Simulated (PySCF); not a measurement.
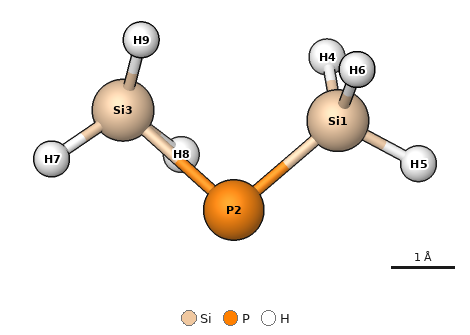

Fig. 1: The structure as given in the input (ball-and-stick view, seen at a tilt; atoms are numbered from 1 in the order of the input). Bond lengths as drawn: H–Si 1.50 to 1.58 Å and P–Si 2.22 to 2.42 Å.

Frequency calculation, with input and output: Si₂PH₆ (charge −1)

The run: frequency calculation of Si₂PH₆, charge −1, SMILES [SiH3][P-][SiH3]. Method and program: HF/ma-def2-SVP, RHF (PySCF 2.14.0).

The geometry was optimised with HF/ma-def2-SVP saddle symmetrised. Figures and captions count atoms from 1; the log counts them from 0 in places.

## The program's output
```
PySCF version 2.14.0

[INPUT] num. atoms = 9
[INPUT] num. electrons = 50
[INPUT] charge = -1
[INPUT] spin (= nelec alpha-beta = 2S) = 0
[INPUT] symmetry False subgroup None
[INPUT] Mole.unit = angstrom
[INPUT] Symbol           X                Y                Z      unit          X                Y                Z       unit  Magmom
[INPUT]  1 Si    -1.189254000000   1.104633000000  -0.642755000000 AA   -2.247364352543   2.087453838157  -1.214630915195 Bohr   0.0
[INPUT]  2 P      0.880139000000   0.338174000000  -0.430756000000 AA    1.663221661549   0.639056242449  -0.814010866513 Bohr   0.0
[INPUT]  3 Si     0.356165000000  -1.476213000000   1.076653000000 AA    0.673054305156  -2.789638271523   2.034579301191 Bohr   0.0
[INPUT]  4 H     -2.237563000000   0.035855000000  -0.788774000000 AA   -4.228381256460   0.067756130196  -1.490566834178 Bohr   0.0
[INPUT]  5 H     -1.335454000000   1.983079000000  -1.851469000000 AA   -2.523642311955   3.747476193376  -3.498769338122 Bohr   0.0
[INPUT]  6 H     -1.702668000000   1.955586000000   0.486687000000 AA   -3.217576201061   3.695521953034   0.919705138386 Bohr   0.0
[INPUT]  7 H      1.718072000000  -1.769864000000   1.619331000000 AA    3.246685542284  -3.344558237727   3.060092095018 Bohr   0.0
[INPUT]  8 H      0.206301000000  -1.349704000000  -0.493683000000 AA    0.389852389224  -2.550570909230  -0.932925662354 Bohr   0.0
[INPUT]  9 H     -0.481725000000  -0.893141000000   2.174650000000 AA   -0.910328317356  -1.687791880620   4.109492916785 Bohr   0.0

nuclear repulsion = 186.633264421542
number of shells = 42
number of NR pGTOs = 144
number of NR cGTOs = 78
basis = ma-def2-svp
ecp = {}

******** <class 'pyscf.scf.hf.RHF'> ********
method = RHF
initial guess = minao
damping factor = 0
level_shift factor = 0
DIIS = <class 'pyscf.scf.diis.CDIIS'>
diis_start_cycle = 1
diis_space = 8
diis_damp = 0
SCF conv_tol = 1e-09
SCF conv_tol_grad = None
SCF max_cycles = 50
direct_scf = True
direct_scf_tol = 1e-13
Set gradient conv threshold to 3.16228e-05
Initial guess from minao.
init E= -921.357366488508
  HOMO = -0.138188275117166  LUMO = 0.0175369686857327  gap/eV = 4.23750
cycle= 1 E= -921.665265483921  delta_E= -0.308  |g|= 0.297  |ddm|= 2.75
  HOMO = -0.0413303012450801  LUMO = 0.168057875581113  gap/eV = 5.69774
cycle= 2 E= -921.702624190106  delta_E= -0.0374  |g|= 0.154  |ddm|= 1.02
  HOMO = -0.0659027577616345  LUMO = 0.170318135580271  gap/eV = 6.42790
cycle= 3 E= -921.712943716479  delta_E= -0.0103  |g|= 0.0426  |ddm|= 0.458
  HOMO = -0.0667902831687521  LUMO = 0.170969589502298  gap/eV = 6.46978
cycle= 4 E= -921.71429271637  delta_E= -0.00135  |g|= 0.00876  |ddm|= 0.145
  HOMO = -0.0660956025090442  LUMO = 0.170301851468149  gap/eV = 6.43270
cycle= 5 E= -921.714384859192  delta_E= -9.21e-05  |g|= 0.00368  |ddm|= 0.0515
  HOMO = -0.0659500559931792  LUMO = 0.170251270184878  gap/eV = 6.42737
cycle= 6 E= -921.714412367444  delta_E= -2.75e-05  |g|= 0.00167  |ddm|= 0.0332
  HOMO = -0.0659894357616329  LUMO = 0.170145731994262  gap/eV = 6.42557
cycle= 7 E= -921.714418612688  delta_E= -6.25e-06  |g|= 0.000574  |ddm|= 0.0192
  HOMO = -0.066012960904013  LUMO = 0.170122649589693  gap/eV = 6.42558
cycle= 8 E= -921.714419349423  delta_E= -7.37e-07  |g|= 0.000181  |ddm|= 0.00682
  HOMO = -0.065972146674256  LUMO = 0.17011633423184  gap/eV = 6.42429
cycle= 9 E= -921.7144194175  delta_E= -6.81e-08  |g|= 6.87e-05  |ddm|= 0.00238
  HOMO = -0.0659798019089357  LUMO = 0.170114656158372  gap/eV = 6.42446
cycle= 10 E= -921.714419426185  delta_E= -8.68e-09  |g|= 2.09e-05  |ddm|= 0.000901
  HOMO = -0.065975082077673  LUMO = 0.170114313758247  gap/eV = 6.42432
cycle= 11 E= -921.714419427113  delta_E= -9.28e-10  |g|= 7.76e-06  |ddm|= 0.000272
  HOMO = -0.0659754024844244  LUMO = 0.170114064606178  gap/eV = 6.42432
```

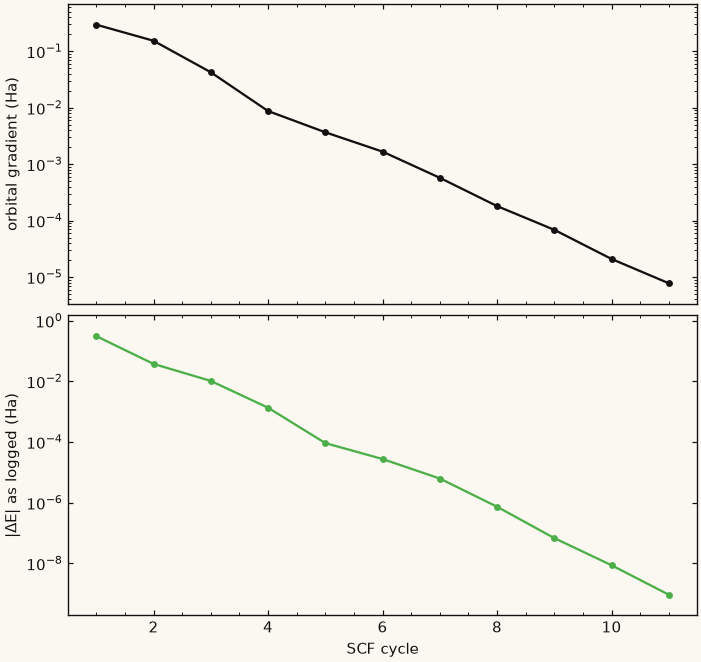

Fig. 2: Convergence of the self-consistent field: orbital gradient and size of the energy change against the SCF cycle. The residual falls at every step.

```
Extra cycle  E= -921.714419427218  delta_E= -1.05e-10  |g|= 4.83e-06  |ddm|= 5.11e-05
converged SCF energy = -921.714419427218
Final energy -921.714419427218
Mode                                 0                   1                   2
Irrep
Freq [cm^-1]                    -1477.3659            100.0541            134.7242
Reduced mass [au]                   1.0505              1.6326              1.2860
Force const [Dyne/A]               -1.3509              0.0096              0.0138
Char temp [K]                       0.0000            143.9556            193.8381
Normal mode                   x     y     z       x     y     z       x     y     z
       0  Si                -0.01  0.00 -0.00   -0.01  0.05 -0.06    0.01 -0.04  0.02
       1   P                -0.00 -0.01 -0.00   -0.04 -0.01  0.05    0.03  0.03  0.02
       2  Si                -0.01 -0.03  0.01    0.04 -0.04  0.01   -0.04  0.02 -0.04
       3   H                 0.03 -0.01 -0.00   -0.05  0.07  0.03    0.03 -0.13  0.54
       4   H                 0.00  0.00  0.00    0.06 -0.07 -0.15   -0.21 -0.43 -0.23
       5   H                 0.04  0.01  0.00   -0.01  0.19 -0.17    0.16  0.32 -0.18
       6   H                 0.07  0.19  0.03    0.15 -0.23 -0.36   -0.05 -0.09 -0.07
       7   H                 0.36  0.79 -0.32   -0.19  0.06  0.04   -0.01  0.05 -0.05
       8   H                 0.13  0.20  0.05    0.39 -0.06  0.29    0.02  0.00  0.02
Mode                                 3                   4                   5
Irrep
Freq [cm^-1]                      185.7127            312.7330            495.8166
Reduced mass [au]                   1.5677              8.0090              8.1099
Force const [Dyne/A]                0.0319              0.4615              1.1746
Char temp [K]                     267.1992            449.9532            713.3697
Normal mode                   x     y     z       x     y     z       x     y     z
       0  Si                 0.01 -0.06  0.02    0.01 -0.00  0.00   -0.12  0.04 -0.01
       1   P                 0.03  0.00  0.00   -0.04 -0.09  0.07    0.11 -0.04  0.01
       2  Si                -0.05  0.07 -0.02    0.03  0.10 -0.07    0.01  0.01 -0.00
       3   H                 0.08 -0.10 -0.19   -0.06  0.07 -0.01   -0.12  0.05 -0.01
       4   H                 0.03  0.13  0.16    0.11 -0.00 -0.01   -0.14  0.05 -0.01
       5   H                -0.10 -0.27  0.13    0.06  0.04 -0.00   -0.07  0.03  0.01
       6   H                 0.00 -0.28 -0.35   -0.01  0.09  0.06   -0.06 -0.17  0.08
       7   H                -0.18  0.11 -0.02    0.13  0.00 -0.16    0.08 -0.03 -0.03
       8   H                 0.33  0.17  0.22   -0.07 -0.09 -0.04    0.00  0.03 -0.02
Mode                                 6                   7                   8
Irrep
Freq [cm^-1]                      618.0613            629.7889            634.9098
Reduced mass [au]                   1.1090              1.1252              1.1065
Force const [Dyne/A]                0.2496              0.2630              0.2628
Char temp [K]                     889.2526            906.1261            913.4939
Normal mode                   x     y     z       x     y     z       x     y     z
       0  Si                -0.01 -0.03  0.04   -0.00 -0.04 -0.03    0.01  0.02  0.02
       1   P                -0.01  0.02 -0.01    0.00  0.03 -0.01   -0.01 -0.01 -0.04
       2  Si                 0.02 -0.00 -0.01   -0.01  0.01  0.02    0.00  0.02  0.02
       3   H                -0.21  0.20 -0.15   -0.38  0.32  0.06    0.26 -0.21 -0.06
       4   H                 0.56 -0.12 -0.10    0.02  0.16  0.11    0.03 -0.08 -0.06
       5   H                -0.11  0.22 -0.20    0.55 -0.01  0.20   -0.29 -0.01 -0.10
       6   H                -0.16 -0.41  0.23   -0.05 -0.19  0.01   -0.13 -0.35  0.16
       7   H                 0.02  0.05 -0.01    0.20  0.02 -0.07    0.16  0.14 -0.10
       8   H                 0.03  0.28 -0.15   -0.03 -0.35  0.20   -0.11 -0.61  0.28
Mode                                 9                  10                  11
Irrep
Freq [cm^-1]                      692.0695            901.1730            987.9784
Reduced mass [au]                   1.1636              1.0431              1.0520
Force const [Dyne/A]                0.3284              0.4991              0.6050
Char temp [K]                     995.7340           1296.5873           1421.4810
Normal mode                   x     y     z       x     y     z       x     y     z
       0  Si                 0.02  0.02 -0.03   -0.00 -0.01 -0.01   -0.01  0.00 -0.00
       1   P                -0.04  0.00  0.02    0.01 -0.01  0.00   -0.01 -0.01 -0.00
       2  Si                 0.03 -0.00 -0.00    0.03  0.01  0.00    0.01  0.01  0.04
       3   H                 0.17 -0.15  0.13   -0.05  0.05 -0.01    0.08 -0.08  0.09
       4   H                -0.38  0.08  0.07   -0.06  0.01  0.02    0.12  0.03  0.00
       5   H                 0.16 -0.17  0.17    0.08 -0.02  0.04    0.03 -0.01  0.02
       6   H                -0.20 -0.53  0.30   -0.03 -0.05  0.07    0.19 -0.28 -0.62
       7   H                 0.06  0.00 -0.03   -0.72  0.50  0.11    0.25  0.04  0.00
       8   H                 0.06  0.33 -0.16   -0.31 -0.16 -0.17   -0.46  0.03 -0.37
Mode                                12                  13                  14
Irrep
Freq [cm^-1]                     1007.9674           1037.8202           1052.5637
Reduced mass [au]                   1.0622              1.0680              1.0356
Force const [Dyne/A]                0.6359              0.6778              0.6760
Char temp [K]                    1450.2406           1493.1922           1514.4048
Normal mode                   x     y     z       x     y     z       x     y     z
       0  Si                -0.03 -0.00 -0.03    0.04 -0.03 -0.01   -0.01 -0.02  0.02
       1   P                 0.00  0.00  0.00   -0.00 -0.00 -0.00   -0.00 -0.00  0.00
       2  Si                -0.00 -0.00 -0.01    0.00  0.00  0.00    0.00  0.00  0.00
       3   H                 0.22 -0.30  0.54   -0.29  0.23  0.32    0.26 -0.21 -0.37
       4   H                 0.54  0.36  0.19   -0.26  0.38  0.30   -0.17  0.31  0.25
       5   H                 0.09 -0.01  0.04   -0.51  0.12 -0.32    0.31  0.59 -0.30
       6   H                -0.03  0.08  0.11   -0.00 -0.05 -0.02   -0.00 -0.00 -0.00
       7   H                -0.09 -0.01  0.02    0.06  0.04 -0.02   -0.01 -0.03  0.00
       8   H                 0.06 -0.01  0.05   -0.03 -0.01 -0.03   -0.01  0.01 -0.01
Mode                                15                  16                  17
Irrep
Freq [cm^-1]                     1759.1239           2211.5538           2229.8045
Reduced mass [au]                   1.0394              1.0479              1.0449
Force const [Dyne/A]                1.8951              3.0198              3.0610
Char temp [K]                    2530.9876           3181.9335           3208.1923
Normal mode                   x     y     z       x     y     z       x     y     z
       0  Si                -0.00  0.00 -0.00    0.00  0.02  0.03   -0.02 -0.02  0.02
       1   P                -0.00 -0.01 -0.00   -0.00  0.00  0.00   -0.00  0.00 -0.00
       2  Si                -0.01  0.00 -0.03    0.00 -0.00 -0.00    0.01 -0.01 -0.01
       3   H                -0.01 -0.01 -0.00   -0.36 -0.37 -0.04    0.48  0.50  0.08
       4   H                -0.01  0.00  0.00   -0.02  0.13 -0.15   -0.05  0.27 -0.38
       5   H                 0.02  0.00  0.01    0.27 -0.45 -0.61    0.08 -0.19 -0.22
       6   H                -0.07  0.01  0.01    0.01 -0.00  0.00    0.01 -0.01 -0.00
       7   H                 0.29  0.25  0.89   -0.00  0.00  0.00    0.01 -0.02  0.06
       8   H                 0.10 -0.06 -0.03   -0.04  0.03  0.05   -0.23  0.15  0.28
Mode                                18                  19                  20
Irrep
Freq [cm^-1]                     2239.6826           2263.8957           2271.9847
Reduced mass [au]                   1.0433              1.0245              1.0455
Force const [Dyne/A]                3.0833              3.0938              3.1798
Char temp [K]                    3222.4046           3257.2418           3268.8802
Normal mode                   x     y     z       x     y     z       x     y     z
       0  Si                 0.01  0.01 -0.01    0.02 -0.01  0.01    0.00 -0.00  0.00
       1   P                -0.00  0.00 -0.00    0.00 -0.00  0.00    0.00  0.00 -0.00
       2  Si                 0.01 -0.01 -0.03    0.01 -0.00 -0.00   -0.03  0.01 -0.01
       3   H                -0.14 -0.14 -0.02   -0.27 -0.30 -0.04   -0.00 -0.01 -0.00
       4   H                 0.03 -0.20  0.29   -0.05  0.43 -0.61   -0.01  0.07 -0.09
       5   H                -0.04  0.08  0.09   -0.14  0.25  0.36   -0.01  0.02  0.03
       6   H                 0.14 -0.04  0.04   -0.08  0.01 -0.03    0.88 -0.19  0.34
       7   H                 0.01 -0.01  0.09    0.01  0.01 -0.00   -0.01 -0.00  0.05
       8   H                -0.50  0.34  0.62   -0.09  0.07  0.12    0.06 -0.06 -0.10
temperature 298.1500 [K]
pressure 101325.00 [Pa]
Rotational constants [GHz] 8.51350 2.51476 2.02721
Symmetry number 1
Zero-point energy (ZPE) 0.04959 [Eh]   130198.074 [J/mol]
                           tot       elec      trans        rot        vib
Entropy [J/mol/K]       328.662      0.000    165.301    110.487     52.874
Cv [J/mol/K]             85.080      0.000     12.472     12.472     60.137
Cp [J/mol/K]             93.395      0.000     20.786     12.472     60.137
Internal energy [J/mol]                      3718.434   3718.434 139032.195
Internal energy [Eh]   -921.65863  -921.71442
Enthalpy [J/mol]                             6197.391   3718.434 139032.195
Enthalpy [Eh]          -921.65769
Gibbs free energy [J/mol]                  -43087.009 -29223.377 123267.947
Gibbs free energy [Eh] -921.69501
```

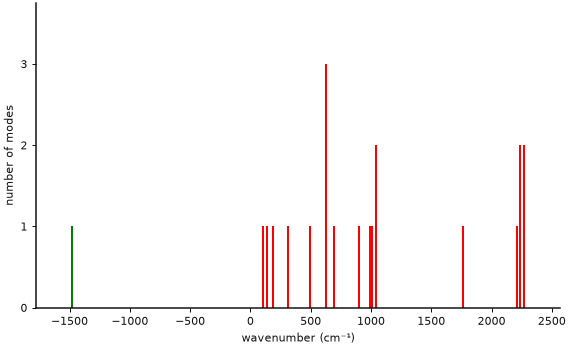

Fig. 3: Harmonic vibrational wavenumbers from the force constants; neighbouring modes closer than 17 cm⁻¹ are counted in one stick, and imaginary ones are drawn at negative wavenumbers. 21 modes from 1477i to 2272 cm⁻¹, 1 imaginary beyond 8i (1477i cm⁻¹): a first-order saddle point, if the geometry is stationary.

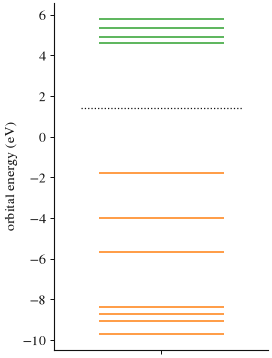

Fig. 4: Orbital energies near the frontier; the dotted line parts filled from empty levels, and levels within 0.02 eV of each other stand side by side. Highest filled −1.80 eV, lowest empty 4.63 eV, 6.43 eV apart.

The run was set up as follows.

## The input (calc.py)
```python
# [SiH3][P-][SiH3]
from pyscf import gto, scf, symm
from pyscf.hessian import thermo

molecule = gto.M(
    atom='mol.xyz',
    verbose=4,
    basis='ma-def2-svp',
    max_memory=1860,
    charge=-1,
)

mf = scf.RHF(molecule)
mf.kernel()

e_final = mf.e_tot
print('Final energy', e_final)
hess = mf.Hessian().kernel()
modes = thermo.harmonic_analysis(molecule, hess)
thermo.dump_normal_mode(molecule, modes)
symm.geom.TOLERANCE = 1e-3  # for the symmetry number
th = thermo.thermo(mf, modes['freq_au'], 298.15, 101325)
thermo.dump_thermo(molecule, th)
```

## File mol.xyz
```
9
H6PSi2
Si    -1.189254     1.104633    -0.642755
P      0.880139     0.338174    -0.430756
Si     0.356165    -1.476213     1.076653
H     -2.237563     0.035855    -0.788774
H     -1.335454     1.983079    -1.851469
H     -1.702668     1.955586     0.486687
H      1.718072    -1.769864     1.619331
H      0.206301    -1.349704    -0.493683
H     -0.481725    -0.893141     2.174650
```

Launched with:
```bash
OMP_NUM_THREADS=1 python calc.py
```

## Summary

- outcome: converged
- total energy: −921.714419 hartree
- basis functions: 78
- HOMO: −1.80 eV
- LUMO: 4.63 eV
- zero-point energy: 0.049590 hartree
- wavenumbers, lowest and highest: 1477i and 2272 cm⁻¹
- hardware: 1 thread of Intel Xeon @ 2.50GHz (Skylake/Cascade Lake), 189 GiB of memory available, shared host
- wall time: 96 s
- peak memory: 0.17 GiB

Also noted for this run: dipole of an ion depends on the origin.
